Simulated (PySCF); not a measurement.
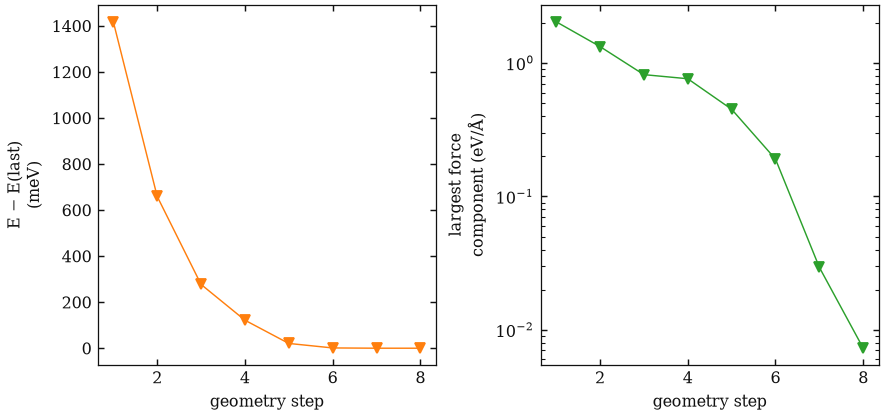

History of a geometry optimisation. ZnF3- molecule (charge −1); PySCF 2.14.0, RKS-based B3LYP, Zn def2-SVPD, F def2-SVPD; non-relativistic Hamiltonian; density fitting. The start has point group C2v, which is kept. A held symmetry can leave a saddle point.

The optimisation met its thresholds at geometry 8, counting the start as the first. The energy fell by about 1400 meV from the first step to the last. The largest force component goes from about 2 eV/Å at the start to 7 × 10⁻³ eV/Å at the end.

Cost: the PySCF run behind this (4 atoms in its input) took 7.1 s (wall time) on 4 threads (processor not recorded).
